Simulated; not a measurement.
# CH4BrClSi (SMILES Cl[SiH2]CBr): what the fields show

```json
{"atom": "C", "x (Å)": "1.4052", "y (Å)": "-0.8764", "z (Å)": "0.8516"}
{"atom": "Br", "x (Å)": "0.8363", "y (Å)": "-2.6593", "z (Å)": "0.2362"}
{"atom": "Cl", "x (Å)": "0.7955", "y (Å)": "2.2711", "z (Å)": "0.8225"}
{"atom": "Si", "x (Å)": "0.1863", "y (Å)": "0.3879", "z (Å)": "0.1681"}
{"atom": "H", "x (Å)": "-1.1735", "y (Å)": "0.1147", "z (Å)": "0.6930"}
{"atom": "H", "x (Å)": "0.2110", "y (Å)": "0.3644", "z (Å)": "-1.3144"}
{"atom": "H", "x (Å)": "1.4178", "y (Å)": "-0.9000", "z (Å)": "1.9493"}
{"atom": "H", "x (Å)": "2.4282", "y (Å)": "-0.7172", "z (Å)": "0.4856"}
```

Geometry: B3LYP-D3(BJ)/def2-SVP.

The calculation used isolated molecule in a Gaussian basis; Kohn-Sham density functional theory, functional PBE0.

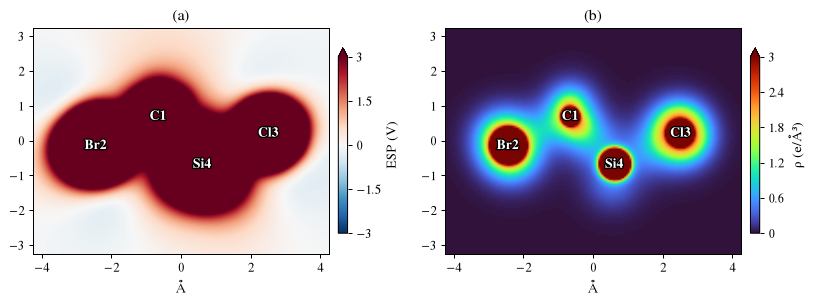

Figure 1. (a) electrostatic potential; (b) total electron density on the plane of atoms Br2, C1 and Si4.

Q: Describe what can be read from this map.

A:
- Atoms in the plane: C, Br, Cl and Si.
- C–Si (1.88 Å): ρ is about 0.96 e/Å³ halfway.
- C–Br (1.97 Å): the density is about 0.99 e/Å³ at the midpoint.
- Si–Cl (2.08 Å): the density is about 0.86 e/Å³ at the midpoint.
- In this plane, outside the dense part of the molecule, the potential is most negative (−0.3 V) near Br2.

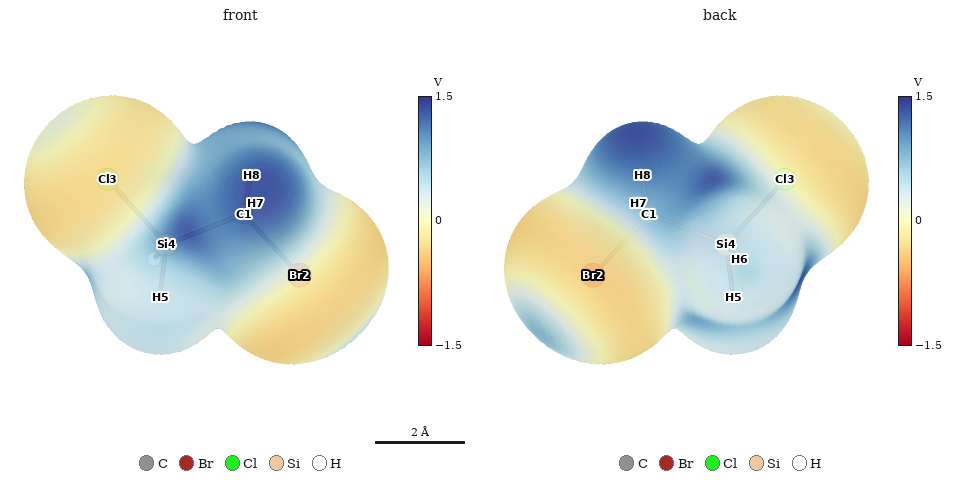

Figure 2. The electrostatic potential painted on the density surface at 0.002 e/bohr³, seen from the front and from behind; red is negative and blue positive.

Q: Describe the electrostatic potential map.

A: The most negative region (about −0.4 V) lies over Br2, the most positive (about +1.4 V) over Si4, H7 and H8. Br2 shows a σ-hole: about +0.8 V at the tip opposite its bond, against about −0.3 V on its flanks. Cl3 shows a σ-hole: about +0.2 V at the tip opposite its bond, against about −0.2 V on its flanks.

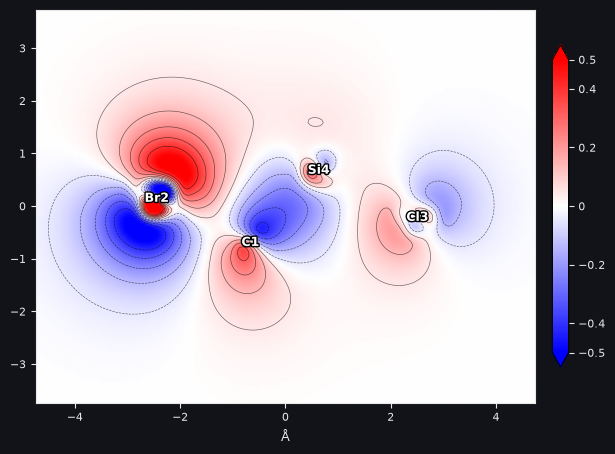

Figure 3. The HOMO on the plane of atoms C1, Si4 and Cl3 (values in Å⁻³ᐟ²; the overall sign is arbitrary).

Q: What is the character of this orbital?

A: It lies mainly on Br2 (about 75 %), C1 (about 10 %) and Si4 (about 5 %); largely a lone pair of Br2. Its energy is −8.14 eV.

Cost: the run behind this (8 atoms in its input) took 11 s of wall time on 2 threads of Arm Neoverse V1. The command was `dft run input.yaml --threads 2 --pin off --max-ram 4350MiB --events-out events.jsonl --progress --plain --runs-dir runs`. The host was shared, so the time is rough. The program was a development build.
